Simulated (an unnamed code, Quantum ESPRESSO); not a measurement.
# Charging Al(111), 4 layers, one monolayer of Na on fcc sites, part 5 of 6

Wanted: the capacitance of Al(111), 4 layers, one monolayer of Na on fcc sites by the effective screening medium.

Quantum ESPRESSO 7.5; plane-wave DFT, PBE, GBRV ultrasoft pseudopotentials; geometry by the unnamed code with PAW datasets.

So far. Step 8 (Self-consistent run: charge 0.0426 e): The electrode's potential over the Fermi level goes from 4.873 to 6.393 eV, the far face's from 4.078 to 4.059 eV. Step 8 (Self-consistent run: charge 0.0426 e): Gauss's law asks for a slope of 180.95 q/A = 1.085 eV/Å in the gap; the run gives 1.092.

### 10. Self-consistent run: constant Fermi level -4.5 eV

GC-SCF turns the question round: the Fermi level is set (gcscf_mu, against the electrode) and the charge is found.

The input, mu0.in:

```
&control
  prefix = 'mu0'
  outdir = './out'
  pseudo_dir = './pseudo'
  calculation = 'scf'
  tprnfor = .true.
/
&system
  ibrav = 0
  nat = 5
  ntyp = 2
  ecutwfc = 40
  ecutrho = 200
  occupations = 'smearing'
  smearing = 'mv'
  degauss = 0.02
  assume_isolated = 'esm'
  esm_bc = 'bc3'
  lgcscf = .true.
  gcscf_mu = -4.5
  gcscf_conv_thr = 0.001
/
&electrons
  conv_thr = 1e-09
  mixing_beta = 0.2
  electron_maxstep = 160
  mixing_mode = 'TF'
  diagonalization = 'rmm-davidson'
  diago_rmm_conv = .false.
  diago_full_acc = .true.
/
ATOMIC_SPECIES
  Al  26.9815  al_pbe_v1.uspp.F.UPF
  Na  22.9898  na_pbe_v1.5.uspp.F.UPF
CELL_PARAMETERS angstrom
  2.86378246382125 0.00000000000000 0.00000000000000
  1.43189123191063 2.48010836458159 0.00000000000000
  0.00000000000000 0.00000000000000 25.01480577070000
ATOMIC_POSITIONS crystal
  Al  -0.000000000000 -0.000000000000 -0.083461359830
  Al  0.333333333333 0.333333333333 0.010014024870
  Al  0.666666666667 0.666666666667 0.101837059967
  Al  -0.000000000000 -0.000000000000 0.195082409904
  Na  0.333333333333 0.333333333333 0.309495495447
K_POINTS automatic
  12 12 1 0 0 0
```

Command:

```bash
$ OMP_NUM_THREADS=1 mpirun -n 2 pw.x -nk 2 -in mu0.in > mu0.out
```

The log of the run:

```text
[banner, memory and clock lines left out]
Program PWSCF v.7.5 starts
[citation notice left out]

[...]
Message from routine iosys:
[...]
Message from routine setup:
[...]
bravais-lattice index     =            0
     lattice parameter (alat)  =       5.4118  a.u.
     unit-cell volume          =    1198.9592 (a.u.)^3
     number of atoms/cell      =            5
     number of atomic types    =            2
     number of electrons       =        21.00
     number of Kohn-Sham states=           15
     kinetic-energy cutoff     =      40.0000  Ry
     charge density cutoff     =     200.0000  Ry
     scf convergence threshold =      1.0E-09
     mixing beta               =       0.2000
     number of iterations used =            8  TF        mixing
     Exchange-correlation=  SLA  PW   PBX  PBC
                           (   1   4   3   4   0   0   0)

     Effective Screening Medium Method
     Boundary Conditions: Vacuum-Slab-Metal
     total charge in unit cell        =   0.0000
     grid points for fit at edges     =        4

     >>>>> Grand-Canonical SCF is activated <<<<<
     Initial Total Charge  =     0.000000 e
     Target Fermi Energy   =    -4.500000 eV
     Thr. of Fermi Energy  =     0.001000 eV
     Wave-shift of Kerker  =     0.400000 bohr^-1
     Wave-shift of Hartree =     1.500000 bohr^-1
     Mixing Rate of Fermi  =     0.050000

[...]
PseudoPot. # 1 for Al read from file:
     ./pseudo/al_pbe_v1.uspp.F.UPF
     Pseudo is Ultrasoft + core correction, Zval =  3.0
     Generated by new atomic code, or converted to UPF format
     Using radial grid of  893 points,  3 beta functions with:
                l(1) =   0
                l(2) =   1
                l(3) =   2
     Q(r) pseudized with  8 coefficients,  rinner =    0.900   0.900   0.900
                                                       0.900   0.900

     PseudoPot. # 2 for Na read from file:
     ./pseudo/na_pbe_v1.5.uspp.F.UPF
     Pseudo is Ultrasoft, Zval =  9.0
     Generated by new atomic code, or converted to UPF format
     Using radial grid of  819 points,  5 beta functions with:
                l(1) =   0
                l(2) =   0
                l(3) =   1
                l(4) =   1
                l(5) =   2
     Q(r) pseudized with  8 coefficients,  rinner =    1.250   1.250   1.250
                                                       1.250   1.250

     atomic species   valence    mass     pseudopotential
     Al                3.00    26.98150     Al( 1.00)
     Na                9.00    22.98980     Na( 1.00)

      6 Sym. Ops. (no inversion) found

[...]
number of k points=    19  Marzari-Vanderbilt smearing, width (Ry)=  0.0200
[...]
Dense  grid:    57153 G-vectors     FFT dimensions: (  25,  25, 216)

     Smooth grid:    40823 G-vectors     FFT dimensions: (  24,  24, 192)

     Initial potential from superposition of free atoms

     starting charge      20.9838, renormalised to      21.0000

     negative rho (up, down):  2.359E-04 0.000E+00
     Starting wfcs are   21 randomized atomic wfcs

     Self-consistent Calculation

     iteration #  1     ecut=    40.00 Ry     beta= 0.20
     Davidson diagonalization with overlap
     ethr =  1.00E-05,  avg # of iterations = 86.1

     negative rho (up, down):  1.466E-04 0.000E+00

     total energy              =    -122.06929829 Ry
     estimated scf accuracy    <       0.03596960 Ry

     total charge of GC-SCF    =      -0.00516248 e
     the Fermi energy          =      -6.30918238 eV
                        (error :       1.80918238 eV)

     iteration #  2     ecut=    40.00 Ry     beta= 0.20
[...]
negative rho (up, down):  1.051E-04 0.000E+00

[...]
total energy              =    -122.07466247 Ry
     estimated scf accuracy    <       0.02289507 Ry

     total charge of GC-SCF    =      -0.00303274 e
     the Fermi energy          =      -3.73530380 eV
                        (error :       0.76469620 eV)

     iteration #  3     ecut=    40.00 Ry     beta= 0.20
     RMM-DIIS diagonalization
     c_bands:  1 eigenvalues not converged
     c_bands:  1 eigenvalues not converged
[...]
negative rho (up, down):  6.743E-05 0.000E+00

[...]
total energy              =    -122.10663657 Ry
     estimated scf accuracy    <       0.01414606 Ry

     total charge of GC-SCF    =      -0.00279194 e
     the Fermi energy          =      -4.85540719 eV
                        (error :       0.35540719 eV)

     iteration #  4     ecut=    40.00 Ry     beta= 0.20
     RMM-DIIS diagonalization
[...]
negative rho (up, down):  3.175E-05 0.000E+00

[...]
total energy              =    -122.10897073 Ry
     estimated scf accuracy    <       0.00567901 Ry

     total charge of GC-SCF    =       0.00353258 e
     the Fermi energy          =      -4.16188665 eV
                        (error :       0.33811335 eV)

     iteration #  5     ecut=    40.00 Ry     beta= 0.20
[...]
negative rho (up, down):  2.030E-05 0.000E+00

[...]
total energy              =    -122.10887375 Ry
     estimated scf accuracy    <       0.00082671 Ry

     total charge of GC-SCF    =       0.00446804 e
     the Fermi energy          =      -4.62093045 eV
                        (error :       0.12093045 eV)

     iteration #  6     ecut=    40.00 Ry     beta= 0.20
     RMM-DIIS diagonalization
     c_bands:  1 eigenvalues not converged
     c_bands:  1 eigenvalues not converged
[...]
negative rho (up, down):  1.350E-05 0.000E+00

[...]
total energy              =    -122.11051928 Ry
     estimated scf accuracy    <       0.00038626 Ry

     total charge of GC-SCF    =       0.00451913 e
     the Fermi energy          =      -4.35542748 eV
                        (error :       0.14457252 eV)

[...]
iteration # 24     ecut=    40.00 Ry     beta= 0.20
     RMM-DIIS diagonalization
     c_bands:  3 eigenvalues not converged
     c_bands:  1 eigenvalues not converged
     c_bands:  1 eigenvalues not converged
     c_bands:  2 eigenvalues not converged
[...]
negative rho (up, down):  1.441E-04 0.000E+00

[...]
total energy              =    -122.10072064 Ry
     estimated scf accuracy    <          4.8E-09 Ry

     total charge of GC-SCF    =       0.01592188 e
     the Fermi energy          =      -4.49977162 eV
                        (error :       0.00022838 eV)

     iteration # 25     ecut=    40.00 Ry     beta= 0.20
[...]
negative rho (up, down):  1.192E-04 0.000E+00

[...]
total energy              =    -122.10076814 Ry
     estimated scf accuracy    <          3.3E-09 Ry

     total charge of GC-SCF    =       0.01588160 e
     the Fermi energy          =      -4.50014698 eV
                        (error :       0.00014698 eV)

     iteration # 26     ecut=    40.00 Ry     beta= 0.20
     RMM-DIIS diagonalization
     c_bands:  1 eigenvalues not converged
     c_bands:  1 eigenvalues not converged
     c_bands:  2 eigenvalues not converged
     c_bands:  1 eigenvalues not converged
     c_bands:  2 eigenvalues not converged
[...]
negative rho (up, down):  1.230E-04 0.000E+00

[...]
total energy              =    -122.10080892 Ry
     estimated scf accuracy    <          1.6E-09 Ry

     total charge of GC-SCF    =       0.01587349 e
     the Fermi energy          =      -4.49962938 eV
                        (error :       0.00037062 eV)

     iteration # 27     ecut=    40.00 Ry     beta= 0.20
     RMM-DIIS diagonalization
     c_bands:  1 eigenvalues not converged
     c_bands:  1 eigenvalues not converged
     c_bands:  3 eigenvalues not converged
     c_bands:  1 eigenvalues not converged
     c_bands:  2 eigenvalues not converged
     c_bands:  2 eigenvalues not converged
[...]
negative rho (up, down):  1.104E-04 0.000E+00

[...]
End of self-consistent calculation

          k = 0.0000 0.0000 0.0000 (  5243 PWs)   bands (ev):

   -57.7251 -29.6153 -29.5212 -29.5212 -15.3081 -14.2529 -12.6811 -10.5442
    -8.4019  -6.7427  -4.9654  -2.8923  -1.4219  -0.3783  -0.2624

          k = 0.0000 0.0962 0.0000 (  5205 PWs)   bands (ev):

   -57.7225 -29.6115 -29.5437 -29.5260 -15.1412 -14.0868 -12.5161 -10.3797
    -8.2388  -6.5722  -4.8105  -2.7380  -1.2598  -0.2181  -0.0988

[...]
the Fermi energy is    -4.4995 ev

!    total energy              =    -122.10075833 Ry
     estimated scf accuracy    <          4.6E-10 Ry

!    total charge of GC-SCF    =       0.01594176 e
     smearing contrib. (-TS)   =       0.00013506 Ry
     internal energy E=F+TS    =    -122.10089339 Ry

     The total energy is F=E-TS. E is the sum of the following terms:
     one-electron contribution =   -5251.71367667 Ry
     hartree contribution      =    2624.73284108 Ry
     xc contribution           =     -31.41987036 Ry
     ewald contribution        =    2536.30508520 Ry
     pot.stat. contrib. (-muN) =      -0.00527264 Ry

     convergence has been achieved in  27 iterations

     negative rho (up, down):  1.104E-04 0.000E+00

     Forces acting on atoms (cartesian axes, Ry/au):

     atom    1 type  1   force =     0.00000000    0.00000000    0.00018811
     atom    2 type  1   force =     0.00000000    0.00000000    0.00007928
     atom    3 type  1   force =     0.00000000    0.00000000    0.00003191
     atom    4 type  1   force =     0.00000000    0.00000000   -0.00045416
     atom    5 type  2   force =     0.00000000    0.00000000   -0.00003164

     Total force =     0.000500     Total SCF correction =     0.000086
     SCF correction compared to forces is large: reduce conv_thr to get better values

[...]
```

Numbers from this step:

- Fermi energy: -4.500 eV
- charge found by GC-SCF: 0.01594 e
- vacuum line at the lower end of the cell, over the Fermi level: 4.082 eV
- slope of the potential above: 0.4169 eV/Å
- vacuum line at the upper end of the cell, over the Fermi level: 4.503 eV

The potential energy, planar mean oscillates, so the rows of the table below give means over windows of 2.32 Å about each position, cut where the curve ends. Its maxima inside the range that stand out by 2 % of the span (Å: eV): -0.9: -0.459, 1.4: -0.644, 3.7: -0.490, 6.4: 1.56, 7.8: 39.9. Its minima: -2.1: -14.1, 0.2: -14.2, 2.5: -14.2, 4.9: -14.1, 7.0: -0.885, 8.6: -1.28.

Electrostatic potential energy of an electron; zero at the Fermi level. Table of potential energy, planar mean by z; means over each step:

| z (Å) | potential energy, planar mean (eV) |
| --- | --- |
| -11.35 | 4.08 |
| -9.03 | 4.08 |
| -6.71 | 4.07 |
| -4.39 | 3.54 |
| -2.07 | -6.61 |
| 0.25 | -6.80 |
| 2.57 | -6.81 |
| 4.89 | -6.61 |
| 7.21 | 13.9 |
| 9.53 | 2.06 |
| 11.85 | 4.09 |

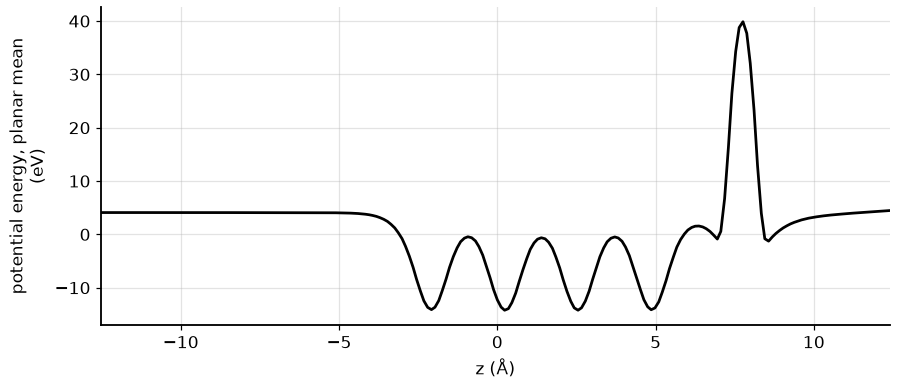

Potential energy, planar mean, plotted against z.

Gauss's law asks for a slope of 180.95 q/A = 0.406 eV/Å in the gap; the run gives 0.417.

### 11. Ground state: constant Fermi level -4.0 eV

mu1.in, as its differences from the input of step 10:

```diff
@@ -1,3 +1,3 @@
 &control
-  prefix = 'mu0'
+  prefix = 'mu1'
   outdir = './out'
@@ -19,3 +19,3 @@
   lgcscf = .true.
-  gcscf_mu = -4.5
+  gcscf_mu = -4.0
   gcscf_conv_thr = 0.001
```

Command:

```bash
$ OMP_NUM_THREADS=1 mpirun -n 2 pw.x -nk 2 -in mu1.in > mu1.out
```

The log of the run:

```text
[banner, memory and clock lines left out]
Program PWSCF v.7.5 starts
[...]
Message from routine iosys:
[...]
Message from routine setup:
[...]
number of electrons       =        21.00
     number of Kohn-Sham states=           15
     kinetic-energy cutoff     =      40.0000  Ry
     charge density cutoff     =     200.0000  Ry
[...]
number of k points=    19  Marzari-Vanderbilt smearing, width (Ry)=  0.0200
[...]
Dense  grid:    57153 G-vectors     FFT dimensions: (  25,  25, 216)
[...]
negative rho (up, down):  2.359E-04 0.000E+00
     Starting wfcs are   21 randomized atomic wfcs
[...]
negative rho (up, down):  1.468E-04 0.000E+00
[...]
estimated scf accuracy    <       0.03676115 Ry
[...]
the Fermi energy          =      -6.28418238 eV
[...]
negative rho (up, down):  1.072E-04 0.000E+00
[...]
estimated scf accuracy    <       0.02521250 Ry
[...]
the Fermi energy          =      -3.42713235 eV
[...]
negative rho (up, down):  6.940E-05 0.000E+00
[...]
estimated scf accuracy    <       0.01314688 Ry
[...]
the Fermi energy          =      -4.50823171 eV
[...]
negative rho (up, down):  3.390E-05 0.000E+00
[...]
estimated scf accuracy    <       0.00567086 Ry
[...]
the Fermi energy          =      -3.73809192 eV
[...]
negative rho (up, down):  2.248E-05 0.000E+00
[...]
estimated scf accuracy    <       0.00156960 Ry
[...]
the Fermi energy          =      -4.26691796 eV
[...]
negative rho (up, down):  1.455E-05 0.000E+00
[...]
estimated scf accuracy    <       0.00035121 Ry
[...]
the Fermi energy          =      -3.83242693 eV
[...]
negative rho (up, down):  5.505E-06 0.000E+00
[...]
estimated scf accuracy    <       0.00018725 Ry
[...]
the Fermi energy          =      -3.81210263 eV
[...]
negative rho (up, down):  1.442E-06 0.000E+00
[...]
estimated scf accuracy    <       0.00005267 Ry
[...]
the Fermi energy          =      -3.97837258 eV
[...]
negative rho (up, down):  3.989E-07 0.000E+00
[...]
estimated scf accuracy    <       0.00002633 Ry
[...]
the Fermi energy          =      -3.92499027 eV
[...]
negative rho (up, down):  1.129E-07 0.000E+00
[...]
estimated scf accuracy    <       0.00001394 Ry
[...]
the Fermi energy          =      -3.93182420 eV
[...]
negative rho (up, down):  2.269E-08 0.000E+00
[...]
estimated scf accuracy    <       0.00000728 Ry
[...]
the Fermi energy          =      -3.95170430 eV
[...]
estimated scf accuracy    <       0.00000377 Ry
[...]
the Fermi energy          =      -3.97432819 eV
[...]
estimated scf accuracy    <       0.00000213 Ry
[...]
the Fermi energy          =      -3.98584071 eV
[...]
negative rho (up, down):  2.173E-08 0.000E+00
[...]
estimated scf accuracy    <       0.00000214 Ry
[...]
the Fermi energy          =      -3.97531750 eV
[...]
negative rho (up, down):  4.283E-08 0.000E+00
[...]
estimated scf accuracy    <       0.00000052 Ry
[...]
the Fermi energy          =      -3.98983729 eV
[...]
negative rho (up, down):  2.093E-05 0.000E+00
[...]
estimated scf accuracy    <       0.00000040 Ry
[...]
the Fermi energy          =      -3.99205448 eV
[...]
negative rho (up, down):  5.398E-05 0.000E+00
[...]
estimated scf accuracy    <       0.00000044 Ry
[...]
the Fermi energy          =      -3.99575533 eV
[...]
negative rho (up, down):  8.004E-05 0.000E+00
[...]
estimated scf accuracy    <       0.00000011 Ry
[...]
the Fermi energy          =      -3.99864104 eV
[...]
negative rho (up, down):  1.067E-04 0.000E+00
[...]
estimated scf accuracy    <       0.00000009 Ry
[...]
the Fermi energy          =      -3.99917913 eV
[...]
negative rho (up, down):  1.780E-04 0.000E+00
[...]
estimated scf accuracy    <       0.00000006 Ry
[...]
the Fermi energy          =      -3.99924083 eV
[...]
negative rho (up, down):  1.573E-04 0.000E+00
[...]
estimated scf accuracy    <       0.00000002 Ry
[...]
the Fermi energy          =      -4.00010474 eV
[...]
negative rho (up, down):  1.229E-04 0.000E+00
[...]
estimated scf accuracy    <       0.00000002 Ry
[...]
the Fermi energy          =      -3.99953562 eV
[...]
negative rho (up, down):  1.393E-04 0.000E+00
[...]
estimated scf accuracy    <          9.3E-09 Ry
[...]
the Fermi energy          =      -3.99927496 eV
[...]
negative rho (up, down):  1.380E-04 0.000E+00
[...]
estimated scf accuracy    <          4.7E-09 Ry
[...]
the Fermi energy          =      -3.99967988 eV
[...]
negative rho (up, down):  1.268E-04 0.000E+00
[...]
estimated scf accuracy    <          3.7E-09 Ry
[...]
the Fermi energy          =      -4.00005075 eV
[...]
negative rho (up, down):  1.181E-04 0.000E+00
[...]
estimated scf accuracy    <          1.0E-09 Ry
[...]
the Fermi energy          =      -3.99963163 eV
[...]
negative rho (up, down):  1.195E-04 0.000E+00
[...]
estimated scf accuracy    <          2.3E-09 Ry
[...]
the Fermi energy          =      -3.99940563 eV
[...]
negative rho (up, down):  1.076E-04 0.000E+00
[...]
the Fermi energy is    -3.9996 ev
!    total energy              =    -122.10079683 Ry
     estimated scf accuracy    <          3.5E-10 Ry
!    total charge of GC-SCF    =       0.00851206 e
     smearing contrib. (-TS)   =       0.00017631 Ry
     internal energy E=F+TS    =    -122.10097314 Ry
[...]
one-electron contribution =   -5252.49595693 Ry
     hartree contribution      =    2625.51446931 Ry
     xc contribution           =     -31.42206822 Ry
     ewald contribution        =    2536.30508520 Ry
[...]
convergence has been achieved in  28 iterations
     negative rho (up, down):  1.076E-04 0.000E+00
[...]
Total force =     0.000469     Total SCF correction =     0.000041
[...]
```

This step gave:

```
Fermi energy                                                   : -4.000 eV
charge found by GC-SCF                                         : 0.008512 e
vacuum line at the lower end of the cell, over the Fermi level : 4.095 eV
slope of the potential above                                   : 0.2295 eV/Å
vacuum line at the upper end of the cell, over the Fermi level : 4.004 eV
```

Gauss's law asks for a slope of 180.95 q/A = 0.217 eV/Å in the gap; the run gives 0.229.

[end of part 5 of 6]

[Logs are printed without paths, hosts, clocks, repeated set-up lines and the standing remarks that a program may print on its own settings, such as how far it seeks lower states.]

[Hosts, paths, dates, database ids (printed as entryN), source tags and the programs' standing remarks are cut or masked in the printed files.]

[Maps of the electrostatic potential energy from the unnamed code leave out the sawtooth potential of an applied field or a dipole correction, so their vacuum need not be flat; planar profiles and work functions include it.]
